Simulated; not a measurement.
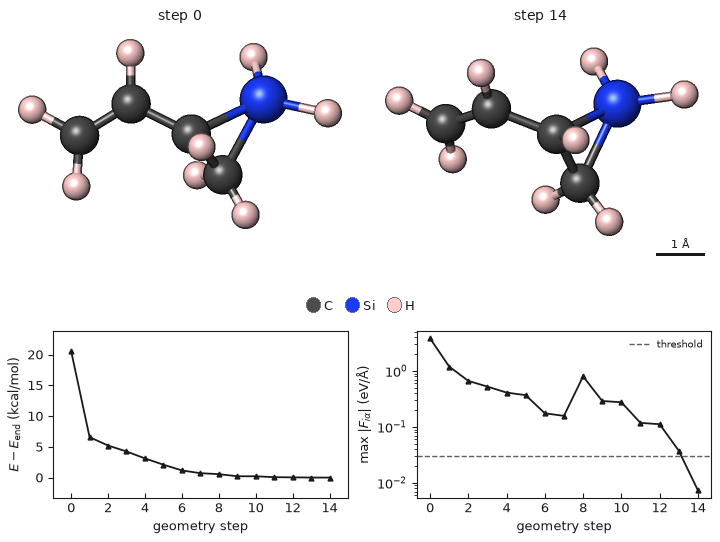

First and last geometry of a relaxation of C₄H₈Si (coarse preliminary run), with the history of the run. A ball-and-stick model, seen face on.

The start comes from a force field.

Computed with an electronic-structure code, RKS PBE-D4/def2-SVP.

The input:
```yaml
crystal:
  periodic: [false, false, false]
  atoms:
    - {symbol: C, position_ang: [-1.924900, 0.584000, -0.788400]}
    - {symbol: C, position_ang: [-1.231900, 0.166100, 0.212900]}
    - {symbol: C, position_ang: [-0.050600, -0.643600, 0.051100]}
    - {symbol: C, position_ang: [1.251300, -0.036100, -0.606500]}
    - {symbol: Si, position_ang: [1.406000, -0.368400, 1.204500]}
    - {symbol: H, position_ang: [-2.867000, 1.232100, -0.618900]}
    - {symbol: H, position_ang: [-1.673000, 0.429700, -1.827300]}
    - {symbol: H, position_ang: [-1.529100, 0.413700, 1.218000]}
    - {symbol: H, position_ang: [-0.211200, -1.679200, -0.075400]}
    - {symbol: H, position_ang: [1.173700, 1.002300, -0.849600]}
    - {symbol: H, position_ang: [1.764800, -0.677400, -1.225900]}
    - {symbol: H, position_ang: [2.432500, -1.425100, 1.414000]}
    - {symbol: H, position_ang: [1.479800, 0.967100, 1.906400]}
basis:
  gaussian: {orbitals: def2-SVP}
hamiltonian: {xc: pbe, dispersion: d4}
relax: {f_tol: 0.03, max_steps: 200}
```

Run as
```bash
dft run in.yaml --threads 4 --pin off --events-out ev --progress --plain --max-ram 10444MiB
```

### What do the curves and the structures tell?

It converged. After 14 geometry steps the energy has fallen by 20.6 kcal/mol. The largest force component goes from 3.8 to 0.0074 eV/Å. H7 moves most after the best rigid fit: 1.37 Å. By element the largest moves are H 1.37 Å, C 0.52 Å, Si 0.35 Å. Near-neighbour distances that change, for instance: C4–H11 1.029 → 1.103 Å, C1–C2 1.287 → 1.350 Å, C1–H6 1.156 → 1.100 Å, C3–H9 1.056 → 1.106 Å. Bond angles that change, for instance: C4–Si5–H13 107.5° → 118.9°, C4–Si5–H12 108.9° → 119.0°, H10–C4–H11 120.3° → 112.5°. Among other motions, torsion angles change about C2–C3 by about 65°.

```csv
step,"E − E(0), kcal/mol","largest force component, eV/Å"
0,0.00,3.8419
1,-14.00,1.2017
2,-15.37,0.6662
3,-16.33,0.5267
4,-17.46,0.4119
5,-18.48,0.3700
6,-19.42,0.1753
7,-19.87,0.1580
8,-20.02,0.8026
9,-20.36,0.2911
10,-20.37,0.2764
11,-20.51,0.1181
12,-20.54,0.1120
13,-20.58,0.0377
14,-20.58,0.0074
```

The run behind this (13 atoms in its input) took 20 s on 4 threads of Arm Neoverse V1. The host was shared, and the program was a development build.
